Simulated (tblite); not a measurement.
# Run report: C$_{7}$H$_{8}$OSSi, geometry relaxation (part 1 of 4)

System: C$_{7}$H$_{8}$OSSi, SMILES CC(=S)C1=C[SiH2]C=CC1=O.
Method: GFN2-xTB geometry optimisation, gas phase (tblite 0.8.0).

It belongs to a series of runs on one base structure; here: CH2 replaced by C=O.

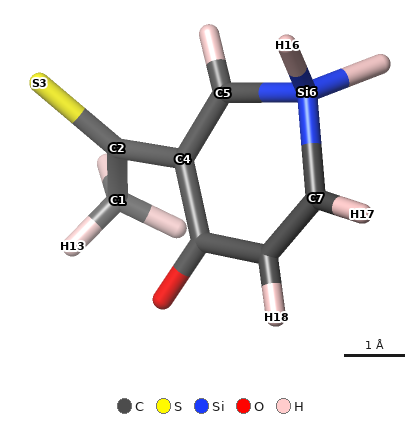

**Figure 1.** The input geometry (stick view, seen at a tilt; atoms are numbered from 1 in the order of the input).

Input:
```
{"job": {"kind": "relax", "xc": "GFN2-xTB", "basis": "xTB"}, "charge": 0, "multiplicity": 1}
C      2.870800     0.248400    -0.135000
C      1.806100    -0.541900     0.602700
S      2.334700    -1.704300     1.741300
C      0.369000    -0.235500     0.295700
C     -0.416900    -1.284000    -0.037200
Si    -2.197200    -1.138800    -0.469200
C     -2.476100     0.666400    -0.312500
C     -1.512800     1.536800     0.051500
C     -0.094000     1.184500     0.367000
O      0.665300     2.092600     0.682300
H      2.419300     0.776200    -0.988100
H      3.639600    -0.413600    -0.520800
H      3.311600     0.987200     0.548200
H     -0.033500    -2.297800    -0.100200
H     -2.436200    -1.574600    -1.855200
H     -3.031900    -1.888800     0.506400
H     -3.482700     1.006300    -0.517000
H     -1.743800     2.587300     0.128300
```

The first line tells a small driver script what to run in tblite; the rest is the geometry in Å.

Command:
```bash
OMP_NUM_THREADS=1 python <driver script> task.json out
```

The program's output:
```
step      E/eV     max force
  0    -762.03935    2.691
  1    -762.19761    1.219
  2    -762.24642    1.105
  3    -762.27425    0.521
  4    -762.30827    0.409
  5    -762.32617    0.455
  6    -762.34440    0.384
  7    -762.35208    0.236
  8    -762.35577    0.146
  9    -762.35870    0.157
 10    -762.36101    0.114
 11    -762.36238    0.080
 12    -762.36330    0.080
 13    -762.36420    0.086
 14    -762.36529    0.095
 15    -762.36644    0.079
 16    -762.36745    0.087
 17    -762.36822    0.093
 18    -762.36887    0.083
 19    -762.36963    0.065
 20    -762.37066    0.080
 21    -762.37185    0.087
 22    -762.37300    0.103
 23    -762.37415    0.099
 24    -762.37566    0.094
 25    -762.37767    0.125
 26    -762.37972    0.131
 27    -762.38133    0.117
 28    -762.38251    0.111
 29    -762.38387    0.109
 30    -762.38580    0.120
 31    -762.38800    0.118
 32    -762.38984    0.103
 33    -762.39129    0.093
 34    -762.39285    0.109
 35    -762.39447    0.139
 36    -762.39581    0.160
 37    -762.39745    0.113
 38    -762.39932    0.089
 39    -762.40060    0.086
 40    -762.40218    0.105
 41    -762.40342    0.093
 42    -762.40468    0.082
 43    -762.40600    0.085
 44    -762.40720    0.066
 45    -762.40798    0.088
 46    -762.40839    0.076
 47    -762.40901    0.063
 48    -762.40964    0.052
 49    -762.41035    0.040
 50    -762.41065    0.037
 51    -762.41098    0.043
 52    -762.41132    0.050
 53    -762.41186    0.042
 54    -762.41225    0.034
 55    -762.41246    0.031
 56    -762.41268    0.033
 57    -762.41305    0.037
 58    -762.41349    0.048
 59    -762.41388    0.049
 60    -762.41417    0.041
 61    -762.41446    0.039
 62    -762.41478    0.042
 63    -762.41509    0.049
 64    -762.41538    0.047
 65    -762.41568    0.043
 66    -762.41607    0.048
 67    -762.41647    0.049
 68    -762.41676    0.047
 69    -762.41694    0.033
 70    -762.41709    0.023
 71    -762.41729    0.033
 72    -762.41745    0.044
 73    -762.41765    0.046
 74    -762.41780    0.034
 75    -762.41795    0.028
 76    -762.41809    0.029
 77    -762.41823    0.030
 78    -762.41833    0.028
 79    -762.41839    0.019
 80    -762.41844    0.015
 81    -762.41849    0.019
 82    -762.41853    0.022
 83    -762.41856    0.016
 84    -762.41858    0.009
```

Trajectory as extended XYZ (Å, eV, eV/Å), 45 of the 85 frames kept, from step=0 to step=84:
```
18
Properties=species:S:1:pos:R:3:forces:R:3 step=0 energy=-762.03935
C     2.8708    0.2484   -0.1350   -0.9680  -0.0090   0.0230
C     1.8061   -0.5419    0.6027    0.8030  -0.4940   0.9190
S     2.3347   -1.7043    1.7413   -1.1880   1.6600  -1.7540
C     0.3690   -0.2355    0.2957    0.8320  -1.1440   0.3430
C    -0.4169   -1.2840   -0.0372    0.5680   0.1600   0.1310
Si   -2.1972   -1.1388   -0.4692   -0.8100  -0.9520  -0.1140
C    -2.4761    0.6664   -0.3125    0.2810   1.1640   0.2630
C    -1.5128    1.5368    0.0515   -0.3200  -1.0310  -0.2240
C    -0.0940    1.1845    0.3670   -0.0700   0.6260   0.0020
O     0.6653    2.0926    0.6823   -0.2340  -0.6050  -0.1420
H     2.4193    0.7762   -0.9881    0.1530  -0.0380   0.3200
H     3.6396   -0.4136   -0.5208    0.1180  -0.0390   0.2300
H     3.3116    0.9872    0.5482   -0.0910  -0.2560  -0.2180
H    -0.0335   -2.2978   -0.1002    0.4490   0.2890   0.2380
H    -2.4362   -1.5746   -1.8552   -0.0030  -0.0150   0.0990
H    -3.0319   -1.8888    0.5064    0.1850   0.1510  -0.2580
H    -3.4827    1.0063   -0.5170    0.0930   0.3680   0.0520
H    -1.7438    2.5873    0.1283    0.2030   0.1660   0.0890
18
Properties=species:S:1:pos:R:3:forces:R:3 step=2 energy=-762.24642
C     2.8477    0.2455   -0.1333    0.1490  -0.0370  -0.0420
C     1.8248   -0.5468    0.6213   -0.2960   0.8510  -0.6400
S     2.2999   -1.6604    1.6942   -0.1950  -0.3040   0.2190
C     0.3956   -0.2611    0.3088   -0.1390   0.0480   0.1090
C    -0.4066   -1.2836   -0.0356   -0.0070   0.0390   0.0200
Si   -2.2172   -1.1601   -0.4712    0.1160   0.0860   0.0040
C    -2.4812    0.6795   -0.3106    0.3070  -0.0410   0.1090
C    -1.5096    1.5262    0.0506   -0.2670  -0.3370  -0.1260
C    -0.0999    1.1854    0.3640    0.4230  -0.2440   0.0960
O     0.6645    2.0828    0.6806   -0.1660  -0.3430  -0.1060
H     2.4217    0.7763   -0.9797   -0.1180   0.0790   0.0250
H     3.6402   -0.4124   -0.5114   -0.1370   0.1010   0.2490
H     3.3077    0.9783    0.5405   -0.0980  -0.1330  -0.1260
H    -0.0171   -2.2895   -0.0919    0.4140   0.0170   0.1730
H    -2.4369   -1.5760   -1.8537   -0.0520  -0.0890  -0.0800
H    -3.0277   -1.8856    0.4997   -0.0820  -0.0940   0.0320
H    -3.4794    1.0208   -0.5150   -0.1110   0.4540   0.0190
H    -1.7351    2.5869    0.1310    0.2570  -0.0530   0.0650
18
Properties=species:S:1:pos:R:3:forces:R:3 step=4 energy=-762.30827
C     2.8460    0.2470   -0.1384   -0.0110   0.2240  -0.1480
C     1.8174   -0.5136    0.6027   -0.1030  -0.2630   0.1670
S     2.2723   -1.6543    1.6824   -0.2140   0.0240  -0.0550
C     0.3957   -0.2645    0.3176   -0.2900   0.2290  -0.1750
C    -0.4032   -1.2848   -0.0334   -0.0240  -0.2080   0.0430
Si   -2.2175   -1.1630   -0.4717    0.1110   0.0060  -0.0070
C    -2.4813    0.6758   -0.3086   -0.2210  -0.0020  -0.0490
C    -1.5097    1.5128    0.0480    0.2230  -0.0410   0.0600
C    -0.0912    1.1645    0.3645   -0.1670   0.0640   0.0110
O     0.6630    2.0681    0.6770    0.0510  -0.1580  -0.0350
H     2.4164    0.7813   -0.9759   -0.0590   0.1460  -0.1630
H     3.6345   -0.4085   -0.4944    0.0710  -0.1250   0.0480
H     3.3020    0.9694    0.5320    0.0640   0.1610   0.0930
H     0.0131   -2.2840   -0.0786    0.2570   0.0650   0.1110
H    -2.4401   -1.5817   -1.8573   -0.0190  -0.0630  -0.0060
H    -3.0310   -1.8899    0.4990   -0.0500  -0.0750   0.0100
H    -3.4791    1.0509   -0.5119    0.1530   0.2030   0.0620
H    -1.7162    2.5808    0.1355    0.2290  -0.1860   0.0320
18
Properties=species:S:1:pos:R:3:forces:R:3 step=6 energy=-762.34440
C     2.8423    0.2592   -0.1491   -0.1170   0.0630   0.0650
C     1.8040   -0.4953    0.5924   -0.0100  -0.3480   0.1620
S     2.2329   -1.6481    1.6686   -0.0750   0.0010  -0.0020
C     0.3801   -0.2599    0.3147    0.0080  -0.0410  -0.2160
C    -0.4004   -1.2954   -0.0281   -0.0710  -0.1740   0.0100
Si   -2.2136   -1.1672   -0.4725   -0.0800  -0.0770   0.0050
C    -2.4884    0.6751   -0.3077   -0.1300  -0.0110  -0.0550
C    -1.5019    1.4950    0.0477    0.0990   0.1500   0.0900
C    -0.0957    1.1474    0.3643   -0.0710   0.3620   0.0120
O     0.6679    2.0482    0.6727   -0.0280  -0.1040  -0.0270
H     2.4081    0.7957   -0.9833    0.0610   0.0940  -0.1670
H     3.6326   -0.4116   -0.4757   -0.0040  -0.0510  -0.0740
H     3.3003    0.9717    0.5294    0.0460   0.2320   0.0830
H     0.0583   -2.2759   -0.0589    0.0860  -0.0020   0.0530
H    -2.4441   -1.5910   -1.8605    0.0170  -0.0240   0.0710
H    -3.0363   -1.8982    0.4979    0.0270  -0.0080  -0.0600
H    -3.4710    1.0926   -0.5055    0.1370   0.0180   0.0400
H    -1.6839    2.5641    0.1420    0.1050  -0.0830   0.0100
18
Properties=species:S:1:pos:R:3:forces:R:3 step=8 energy=-762.35577
C     2.8382    0.2646   -0.1485   -0.0350   0.0040   0.0790
C     1.7987   -0.5019    0.5929   -0.0040  -0.0080  -0.0740
S     2.2220   -1.6504    1.6690   -0.0310  -0.0690   0.0570
C     0.3748   -0.2601    0.3043    0.0290  -0.0980  -0.1040
C    -0.4028   -1.3036   -0.0263   -0.0160   0.0050  -0.0030
Si   -2.2150   -1.1703   -0.4724   -0.0660  -0.0230   0.0100
C    -2.4901    0.6757   -0.3083    0.0670  -0.0230   0.0040
C    -1.5004    1.4936    0.0500   -0.0250   0.0380   0.0320
C    -0.1003    1.1522    0.3634    0.1120  -0.0170  -0.0360
O     0.6711    2.0437    0.6721   -0.0100   0.0350   0.0100
H     2.4089    0.8027   -0.9917    0.1020  -0.0200   0.0160
H     3.6306   -0.4134   -0.4742   -0.1130   0.0810  -0.0260
H     3.3010    0.9818    0.5317   -0.0660   0.0760  -0.0360
H     0.0727   -2.2751   -0.0520    0.0260  -0.0570   0.0410
H    -2.4444   -1.5945   -1.8584    0.0080  -0.0260   0.0360
H    -3.0369   -1.9009    0.4955   -0.0020  -0.0200  -0.0310
H    -3.4648    1.1038   -0.5026    0.0210   0.0120   0.0060
H    -1.6722    2.5585    0.1440    0.0020   0.1070   0.0170
18
Properties=species:S:1:pos:R:3:forces:R:3 step=10 energy=-762.36101
C     2.8340    0.2682   -0.1433    0.0210   0.0130  -0.0030
C     1.7963   -0.5085    0.5901    0.0020   0.0620  -0.0560
S     2.2152   -1.6554    1.6723   -0.0410  -0.0060  -0.0160
C     0.3753   -0.2644    0.2924   -0.0150  -0.0190  -0.0130
C    -0.4060   -1.3096   -0.0264    0.0420   0.0240  -0.0170
Si   -2.2194   -1.1730   -0.4716    0.0370   0.0390   0.0120
C    -2.4866    0.6756   -0.3082    0.0190   0.0090   0.0150
C    -1.5004    1.4957    0.0534    0.0870   0.0340   0.0130
C    -0.0970    1.1532    0.3599    0.1040  -0.0380  -0.0270
O     0.6732    2.0451    0.6729   -0.0430  -0.0650  -0.0190
H     2.4164    0.8045   -0.9946    0.0250  -0.0280   0.0620
H     3.6227   -0.4091   -0.4759   -0.0360   0.0600   0.0160
H     3.2970    0.9923    0.5309   -0.0870   0.0030  -0.0230
H     0.0795   -2.2783   -0.0462   -0.0470  -0.0310   0.0340
H    -2.4440   -1.5979   -1.8550   -0.0090  -0.0340  -0.0170
H    -3.0377   -1.9038    0.4926   -0.0520  -0.0490   0.0230
H    -3.4599    1.1086   -0.5008    0.0110  -0.0150   0.0000
H    -1.6673    2.5631    0.1461   -0.0180   0.0410   0.0170
18
Properties=species:S:1:pos:R:3:forces:R:3 step=11 energy=-762.36238
C     2.8326    0.2699   -0.1418    0.0150   0.0140  -0.0170
C     1.7953   -0.5088    0.5878    0.0000   0.0270  -0.0120
S     2.2105   -1.6564    1.6721   -0.0340   0.0180  -0.0400
C     0.3753   -0.2665    0.2883    0.0140   0.0450   0.0080
C    -0.4060   -1.3115   -0.0267    0.0130  -0.0270  -0.0320
Si   -2.2202   -1.1734   -0.4711    0.0480   0.0360   0.0160
C    -2.4850    0.6760   -0.3077    0.0270   0.0400   0.0230
C    -1.4985    1.4964    0.0547    0.0650   0.0180  -0.0110
C    -0.0942    1.1515    0.3579    0.0270  -0.0190  -0.0270
O     0.6736    2.0441    0.6728    0.0070  -0.0600  -0.0130
H     2.4192    0.8048   -0.9943   -0.0180  -0.0040   0.0290
H     3.6191   -0.4064   -0.4755    0.0260   0.0220   0.0150
H     3.2936    0.9958    0.5299   -0.0680   0.0110   0.0120
H     0.0821   -2.2797   -0.0429   -0.0730  -0.0180   0.0270
H    -2.4441   -1.6000   -1.8543   -0.0100  -0.0290  -0.0150
H    -3.0391   -1.9060    0.4920   -0.0460  -0.0400   0.0190
H    -3.4579    1.1112   -0.5001    0.0170  -0.0280   0.0020
H    -1.6650    2.5651    0.1474   -0.0090  -0.0040   0.0160
18
Properties=species:S:1:pos:R:3:forces:R:3 step=13 energy=-762.36420
C     2.8315    0.2723   -0.1408   -0.0010   0.0060  -0.0130
C     1.7943   -0.5075    0.5845    0.0010  -0.0160   0.0200
S     2.2031   -1.6566    1.6696   -0.0060   0.0100  -0.0300
C     0.3759   -0.2676    0.2837   -0.0020   0.0030  -0.0140
C    -0.4051   -1.3141   -0.0285   -0.0020   0.0050  -0.0100
Si   -2.2193   -1.1725   -0.4696   -0.0100  -0.0080   0.0100
C    -2.4814    0.6784   -0.3059    0.0150   0.0030   0.0080
C    -1.4936    1.4981    0.0551   -0.0010   0.0100  -0.0330
C    -0.0906    1.1487    0.3539   -0.0450   0.0240  -0.0140
O     0.6758    2.0403    0.6723    0.0850  -0.0130   0.0030
H     2.4209    0.8055   -0.9930   -0.0570   0.0300  -0.0330
H     3.6171   -0.4022   -0.4740    0.0830  -0.0070   0.0150
H     3.2861    1.0008    0.5299   -0.0280   0.0310   0.0510
H     0.0813   -2.2826   -0.0375   -0.0640  -0.0280   0.0150
H    -2.4448   -1.6040   -1.8539   -0.0030  -0.0070   0.0260
H    -3.0430   -1.9103    0.4917    0.0000   0.0070  -0.0240
H    -3.4545    1.1128   -0.4990    0.0200  -0.0250   0.0110
H    -1.6626    2.5670    0.1499    0.0160  -0.0270   0.0140
18
Properties=species:S:1:pos:R:3:forces:R:3 step=15 energy=-762.36644
C     2.8311    0.2757   -0.1404   -0.0050   0.0090  -0.0070
C     1.7933   -0.5070    0.5812    0.0060  -0.0170  -0.0120
S     2.1955   -1.6576    1.6653    0.0270  -0.0210   0.0020
C     0.3763   -0.2686    0.2765   -0.0010  -0.0230  -0.0180
C    -0.4043   -1.3163   -0.0320   -0.0470   0.0050   0.0200
Si   -2.2187   -1.1713   -0.4669   -0.0560  -0.0470  -0.0110
C    -2.4751    0.6811   -0.3030   -0.0060  -0.0530  -0.0200
C    -1.4872    1.5021    0.0532   -0.0490  -0.0210  -0.0240
C    -0.0869    1.1480    0.3480    0.0060   0.0250   0.0090
O     0.6842    2.0340    0.6714    0.0740   0.0170  -0.0010
H     2.4189    0.8078   -0.9931   -0.0400   0.0150  -0.0340
H     3.6212   -0.3964   -0.4714    0.0600   0.0340   0.0390
H     3.2734    1.0093    0.5340   -0.0070   0.0030   0.0280
H     0.0722   -2.2895   -0.0302   -0.0240  -0.0080   0.0030
H    -2.4458   -1.6094   -1.8511    0.0000   0.0170   0.0530
H    -3.0480   -1.9152    0.4897    0.0370   0.0490  -0.0490
H    -3.4492    1.1108   -0.4969   -0.0050   0.0060   0.0190
H    -1.6597    2.5687    0.1540    0.0300   0.0090   0.0020
18
Properties=species:S:1:pos:R:3:forces:R:3 step=17 energy=-762.36822
C     2.8307    0.2794   -0.1407   -0.0100   0.0090   0.0030
C     1.7930   -0.5083    0.5776    0.0050  -0.0210  -0.0420
S     2.1914   -1.6597    1.6618    0.0390  -0.0200   0.0000
C     0.3763   -0.2703    0.2694    0.0020  -0.0160   0.0020
C    -0.4066   -1.3179   -0.0335   -0.0420  -0.0040   0.0410
Si   -2.2207   -1.1724   -0.4654   -0.0140  -0.0080  -0.0170
C    -2.4706    0.6805   -0.3019   -0.0130  -0.0180  -0.0220
C    -1.4835    1.5045    0.0504   -0.0010  -0.0290   0.0120
C    -0.0827    1.1493    0.3436    0.0470  -0.0150   0.0070
O     0.6950    2.0291    0.6702   -0.0120   0.0040  -0.0220
H     2.4149    0.8101   -0.9947    0.0080  -0.0210   0.0060
H     3.6286   -0.3888   -0.4667    0.0120   0.0780   0.0490
H     3.2619    1.0166    0.5391   -0.0100  -0.0210  -0.0120
H     0.0620   -2.2955   -0.0240    0.0010   0.0240  -0.0030
H    -2.4467   -1.6130   -1.8459   -0.0110   0.0090   0.0000
H    -3.0505   -1.9165    0.4856    0.0040   0.0270  -0.0030
H    -3.4451    1.1087   -0.4940   -0.0230   0.0190   0.0190
H    -1.6560    2.5706    0.1574    0.0180   0.0030  -0.0180
```

Cost: the GFN2-xTB geometry optimisation behind this (18 atoms in its input) needed 0.97 s of wall time on one thread of Arm Neoverse V1, with a peak memory of 0.18 GiB. The host was shared with other jobs.
